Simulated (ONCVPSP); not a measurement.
# Ge: an input that ONCVPSP accepts and what odd changes do to it

Aim: generate and test a potential, then make single odd or senseless changes to its input and see how the program answers each.

Method: ONCVPSP 4.0.1, LDA (Perdew-Wang 92), scalar-relativistic.

## 1. Settings

Typed settings, in words:

```json
{
  "element": "germanium (Ge, Z = 32)",
  "type": "optimised norm-conserving Vanderbilt (ONCV)",
  "frozen core": "[Ar] 3d10",
  "valence charge": "4",
  "reference configuration": "4s2 4p2",
  "partial waves": "4s: rc 1.60 bohr, ncon 3, nbas 8, qcut 4.4 1/bohr, 2 projectors, debl 3 Ha; 4p: rc 2.40 bohr, ncon 4, nbas 7, qcut 3 1/bohr, 2 projectors, debl 0.4 Ha",
  "local potential": "polynomial inside 1.05 bohr (lpopt 5, dvloc0 6 Ha)",
  "core correction": "not asked for"
}
```

The nodes and maxima of the atom's own shells, from an earlier all-electron run, set the scale for the radii.

All-electron outer shells of the reference configuration (LDA (PZ), scalar-relativistic, ld1.x):

| shell | level (eV) | outermost node (bohr) | outermost maximum (bohr) |
| --- | --- | --- | --- |
| 3p | -115.38 | 0.23 | 0.54 |
| 3d | -29.55 | – | 0.50 |
| 4s | -11.95 | 0.77 | 1.73 |
| 4p | -4.05 | 0.82 | 2.19 |

## 2. The unchanged input

Ge.dat reads:

```
# ATOM AND REFERENCE CONFIGURATION
# atsym  z   nc   nv     iexc    psfile
  Ge 32.00    6    2  -001012      upf
#
#   n    l    f
    1    0    2.00
    2    0    2.00
    2    1    6.00
    3    0    2.00
    3    1    6.00
    3    2   10.00
    4    0    2.00
    4    1    2.00
#
# PSEUDOPOTENTIAL AND OPTIMIZATION
# lmax
    1
#
#   l,   rc,      ep,       ncon, nbas, qcut
    0    1.60    0.00    3    8    4.40
    1    2.40    0.00    4    7    3.00
#
# LOCAL POTENTIAL
# lloc, lpopt,  rc(5),   dvloc0
    4    5    1.05    6.00
#
# VANDERBILT-KLEINMAN-BYLANDER PROJECTORs
# l, nproj, debl
    0    2    3.00
    1    2    0.40
#
# MODEL CORE CHARGE
# icmod, fcfact, rcfact
    0    0.00    0.00
#
# LOG DERIVATIVE ANALYSIS
# epsh1, epsh2, depsh
   -2.00    5.00    0.02
#
# OUTPUT GRID
# rlmax, drl
    6.00    0.01
#
# TEST CONFIGURATIONS
# ncnf
    4
# nvcnf
#   n    l    f
    2
    4    0    2.00
    4    1    1.00
#
    2
    4    0    2.00
    4    1    0.00
#
    2
    4    0    1.00
    4    1    0.00
#
    2
    4    0    1.00
    4    1    3.00
#
```

On the command line:

```sh
oncvpsp.x < Ge.dat > Ge.out
```

The output, Ge.out (without the consistency checks and plot data):

```text
ONCVPSP  (Optimized Norm-Conservinng Vanderbilt PSeudopotential)
scalar-relativistic version 4.0.1

#   n    l    f        energy (Ha)
    1    0    2.00    -4.0208007E+02
    2    0    2.00    -5.0326278E+01
    2    1    6.00    -4.4027711E+01
    3    0    2.00    -6.1642947E+00
    3    1    6.00    -4.2403417E+00
    3    2   10.00    -1.0862891E+00
    4    0    2.00    -4.3899520E-01
    4    1    2.00    -1.4871438E-01

Reference configufation results
  iterations    27
  all-electron total energy (Ha)   -2.09589946D+03

Begin loop to  construct optimized pseudo wave functions
and semi-local pseudopoentials for all angular momenta

   Wellstate for l =  0  n =  6
     eigenvalue =   2.5610
     asymptotic potential =   3.0610
     half-point radius =  3.4170

Calculating optimized projector #   1

 for l=   0

    Fraction of norm inside rc  0.281745
    Optimizing pswf for qcut=   4.41 a_B^-1,  ecut=   9.73 Ha
    Residual kinetic energy error=  3.15D-04 Ha

    Energy error per electron        Cutoff
         Ha          eV             Ha
         0.01000     0.27211        5.96
         0.00100     0.02721        8.52
         0.00010     0.00272       16.73
         0.00001     0.00027       69.17

Calculating optimized projector #   2

 for l=   0

    Fraction of norm inside rc  0.099776
    Optimizing pswf for qcut=   4.41 a_B^-1,  ecut=   9.73 Ha
    Residual kinetic energy error=  1.68D-03 Ha

    Energy error per electron        Cutoff
         Ha          eV             Ha
         0.01000     0.27211        8.17
         0.00100     0.02721       10.72
         0.00010     0.00272       44.65
         0.00001     0.00027      124.34

   Wellstate for l =  1  n =  5
     eigenvalue =   0.2513
     asymptotic potential =   0.7513
     half-point radius =  7.2643

Calculating optimized projector #   1

 for l=   1

    Fraction of norm inside rc  0.410223
    Optimizing pswf for qcut=   3.01 a_B^-1,  ecut=   4.52 Ha
    Residual kinetic energy error=  2.58D-04 Ha

    Energy error per electron        Cutoff
         Ha          eV             Ha
         0.01000     0.27211        1.85
         0.00100     0.02721        2.81
         0.00010     0.00272       11.88
         0.00001     0.00027       24.10

Calculating optimized projector #   2

 for l=   1

    Fraction of norm inside rc  0.178269
    Optimizing pswf for qcut=   3.01 a_B^-1,  ecut=   4.52 Ha
    Residual kinetic energy error=  2.41D-04 Ha

    Energy error per electron        Cutoff
         Ha          eV             Ha
         0.01000     0.27211        1.92
         0.00100     0.02721        2.86
         0.00010     0.00272        6.61
         0.00001     0.00027       18.86

Construct Vanderbilt / Kleinmman-Bylander projectors

B matrix Hermiticity error, ll=   0
   1   2   -1.8968E-04

  Orthonormal projector coefficients  7.0716E+00  8.3730E-01

B matrix Hermiticity error, ll=   1
   1   2    1.2618E-05

  Orthonormal projector coefficients  3.5280E+00  6.6504E-01

Pseudoatom total energy   -3.809730

Diagnostic tests using Vanderbilt-Kleinman-Bylander pseudopotentials
  1 or more projectors used as specified by nproj input data

   l    rcore       rmatch      e in        delta e   norm test  slope test

   0   1.6044450   1.6531594  -0.4389952   0.0000184   1.0000392   0.9995450
   0   1.6044450   1.6531594   2.5610048   0.0000812   1.0004219   1.0004219

   1   2.4098362   2.4830040  -0.1487144  -0.0000004   1.0000195   1.0000284
   1   2.4098362   2.4830040   0.2512856   0.0000003   1.0000710   1.0000710

 Testing for bound ghosts
   n   l    E NL Schr. Eq   E Basis Diag.   E Cutoff

   1   0       -0.438977       -0.428317    101.10

   2   1       -0.148715       -0.144865     38.08

 Testing for highly-localized positive-energy ghosts
       l    <radius>/rc     E Basis Diag.   E Cutoff

       0        0.373968        4.401046    101.10  WARNING - GHOST(+)

Test configuration 0

   n   l     f        eae           eps        diff
   1   0  2.0000 -402.08006791
   2   0  2.0000  -50.32627815
   2   1  6.0000  -44.02771123
   3   0  2.0000   -6.16429471
   3   1  6.0000   -4.24034169
   3   2 10.0000   -1.08628908
   4   0  2.0000   -0.43899520   -0.43897678    1.84D-05
   4   1  2.0000   -0.14871438   -0.14871474   -3.52D-07

    Total energies and differences
      AE_ref= -2.09589946D+03  AE_tst= -2.09589946D+03  dif=  0.00D+00
      PS_ref= -3.80973049D+00  PS_tst= -3.80973049D+00  dif=  2.66D-15
      PSP excitation error= -2.66D-15

Test configuration 1

   n   l     f        eae           eps        diff
   1   0  2.0000 -402.41701054
   2   0  2.0000  -50.66024650
   2   1  6.0000  -44.36208384
   3   0  2.0000   -6.49803710
   3   1  6.0000   -4.57407500
   3   2 10.0000   -1.41913436
   4   0  2.0000   -0.74021131   -0.73988702    3.24D-04
   4   1  1.0000   -0.42146137   -0.42123209    2.29D-04

    Total energies and differences
      AE_ref= -2.09589946D+03  AE_tst= -2.09561905D+03  dif=  2.80D-01
      PS_ref= -3.80973049D+00  PS_tst= -3.52936463D+00  dif=  2.80D-01
      PSP excitation error=  4.67D-05

Test configuration 2

   n   l     f        eae           eps        diff
   1   0  2.0000 -402.82842097
   2   0  2.0000  -51.06508515
   2   1  6.0000  -44.76777488
   3   0  2.0000   -6.90192104
   3   1  6.0000   -4.97785661
   3   2 10.0000   -1.82088312
   4   0  2.0000   -1.08894223   -1.08685591    2.09D-03

    Total energies and differences
      AE_ref= -2.09589946D+03  AE_tst= -2.09504172D+03  dif=  8.58D-01
      PS_ref= -3.80973049D+00  PS_tst= -2.95262261D+00  dif=  8.57D-01
      PSP excitation error=  6.31D-04

Test configuration 3

   n   l     f        eae           eps        diff
   1   0  2.0000 -403.35892087
   2   0  2.0000  -51.58296644
   2   1  6.0000  -45.28677520
   3   0  2.0000   -7.41979906
   3   1  6.0000   -5.49515852
   3   2 10.0000   -2.33293259
   4   0  1.0000   -1.50292907   -1.48657560    1.64D-02

    Total energies and differences
      AE_ref= -2.09589946D+03  AE_tst= -2.09374760D+03  dif=  2.15D+00
      PS_ref= -3.80973049D+00  PS_tst= -1.66590490D+00  dif=  2.14D+00
      PSP excitation error=  8.04D-03

Test configuration 4

   n   l     f        eae           eps        diff
   1   0  2.0000 -402.14574111
   2   0  2.0000  -50.38963349
   2   1  6.0000  -44.09099751
   3   0  2.0000   -6.22939366
   3   1  6.0000   -4.30522106
   3   2 10.0000   -1.14948279
   4   0  1.0000   -0.47445492   -0.47314536    1.31D-03
   4   1  3.0000   -0.17355636   -0.17350810    4.83D-05

    Total energies and differences
      AE_ref= -2.09589946D+03  AE_tst= -2.09560378D+03  dif=  2.96D-01
      PS_ref= -3.80973049D+00  PS_tst= -3.51463834D+00  dif=  2.95D-01
      PSP excitation error=  5.87D-04
```

It took 2.6 s on 1 thread, shared host.

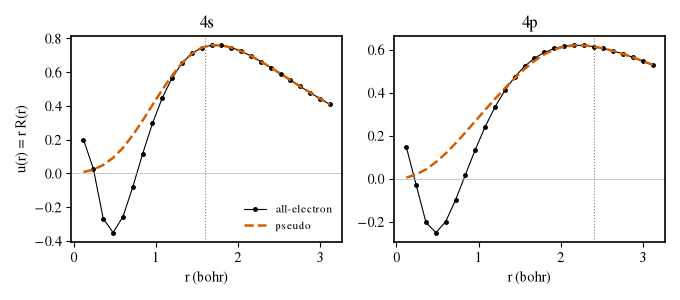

All-electron and pseudo partial waves (4s, 4p), with the matching radii dotted. The curves join 26 sampled radii, too few to resolve the innermost nodes.

## 3. Transferability, from the output's test configurations

Energies count from the reference configuration 4s2 4p2; the error is all-electron less pseudo.

```csv
valence configuration,charge,ΔE all-electron (eV),error AE − PS (meV)
4s2 4p1,+1,7.630,+1.3
4s2 4p0,+2,23.340,+17
4s1 4p0,+3,58.555,+219
4s1 4p3,0,8.046,+16
```

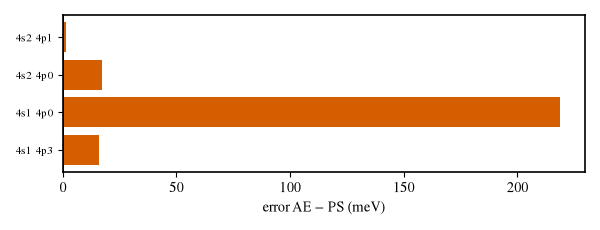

Error of the potential in each test configuration.

## 4. Logarithmic derivatives

Taken from the files of the generation run. The phase is arctan(r·R′/R) of the radial function R, unwrapped, with energies in Ha. A pole is an energy at which the radial function vanishes at the test radius. The pseudo phase is shifted by a multiple of π to meet the all-electron one at the reference energy. Levels narrower than the energy grid can be missing from the poles. The last column is the largest difference on the grid between −0.5 and +0.5 Ha.

| channel | radius (bohr) | reference (Ha) | poles AE | poles PS | window around the reference with phases within 0.05 rad (Ha) | largest difference near zero (rad) |
| --- | --- | --- | --- | --- | --- | --- |
| s | 1.62 | -0.44 | 2.90 | 2.89, 4.44 | below 4.2 | 0.000 |
| p | 2.44 | -0.15 | 0.76 | 0.76, 4.33 | below 2.1 | 0.000 |

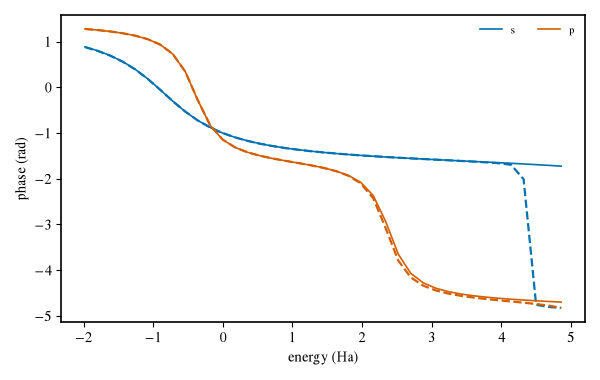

All-electron (solid) and pseudo (dashed) phases against energy.

## 5. Plane-wave cutoff and ghosts

Read off the output, the cutoffs (Ha) at which the residual kinetic energy of the hardest occupied pseudo-wave falls to 1 and 0.1 mHa per electron: 8.5 Ha and 17 Ha.

The program's own ghost test: no bound ghost flagged; GHOST(+) flagged for s at 119.8 eV.

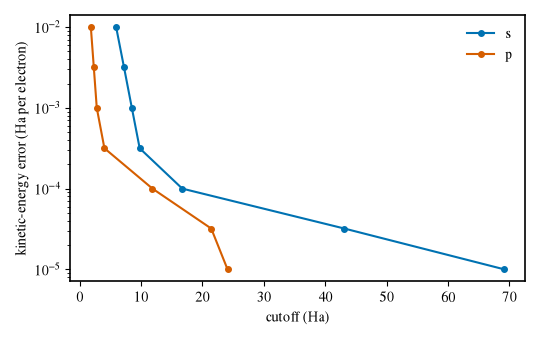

Convergence profile of the first projector's wave in each channel.

## 6. Odd change: lpopt set to 7

Edit Ge.dat of step 2 so:

```diff
@@ -24,3 +24,3 @@
 # lloc, lpopt,  rc(5),   dvloc0
-    4    5    1.05    6.00
+    4    7    1.05    6.00
 #
```

On the command line:

```sh
oncvpsp.x < Ge.dat > Ge.out
```

The output, Ge.out (without the consistency checks and plot data):

```text
ONCVPSP  (Optimized Norm-Conservinng Vanderbilt PSeudopotential)
scalar-relativistic version 4.0.1 03/01/2019

While it is not required under the terms of the GNU GPL, it is
suggested that you cite D. R. Hamann, Phys. Rev. B 88, 085117 (2013)
in any publication utilizing these pseudopotentials.

test_data: must have 1 <= lpopt <= 5
ERROR: test_data found   1 ERROR; stopping
```

It took 0.01 s on 1 thread, shared host.

The program refuses the input: "test_data: must have 1 <= lpopt <= 5".

## 7. Odd change: nbas of l = 1 set to 11

Edit Ge.dat of step 2 so:

```diff
@@ -20,3 +20,3 @@
     0    1.60    0.00    3    8    4.40
-    1    2.40    0.00    4    7    3.00
+    1    2.40    0.00    4   11    3.00
 #
```

On the command line:

```sh
oncvpsp.x < Ge.dat > Ge.out
```

Output in Ge.out (without the consistency checks and plot data):

```text
ONCVPSP  (Optimized Norm-Conservinng Vanderbilt PSeudopotential)
scalar-relativistic version 4.0.1 03/01/2019

While it is not required under the terms of the GNU GPL, it is
suggested that you cite D. R. Hamann, Phys. Rev. B 88, 085117 (2013)
in any publication utilizing these pseudopotentials.

test_data: must have ncon+3 <= nbas <= ncon+5, l=   1
 for nproj=2
ERROR: test_data found   1 ERROR; stopping
```

Wall time 0.01 s (1 thread, shared host).

The program refuses the input: "test_data: must have ncon+3 <= nbas <= ncon+5, l= 1". The reason: the input breaks a rule of the program on the basis size: nbas must lie between ncon + 3 and ncon + 5.

## 8. How each run ended

The unchanged input:

| quantity | value |
| --- | --- |
| cutoffs for 1 and 0.1 mHa per electron, occupied waves | 8.5 Ha and 17 Ha |
| bound ghosts | none found |
| GHOST(+) flags | s at 120 eV |
| largest test error (AE − PS) | +219 meV, for 4s1 4p0 |
| largest phase difference near zero energy, channels read | 0.000 rad |

| odd change | end |
| --- | --- |
| lpopt set to 7 | refused |
| nbas of l = 1 set to 11 | refused |

The unchanged input by itself. By total energies transferability is poor: the largest error is 219 meV on 58.6 eV, for 4s1 4p0. That test lies far up in energy; among those under 40 eV, nearer to bonding, the largest error is 17 meV. It counts as soft on the atom at that tolerance, with 8.5 Ha needed at the looser tolerance. The 4s wave sets it; 4p needs 3 Ha. No bound ghost shows below the valence levels. Near zero energy the phases of the channels with partial waves agree within 0.001 rad.

The program stopped on every changed input, at reading or during the generation.
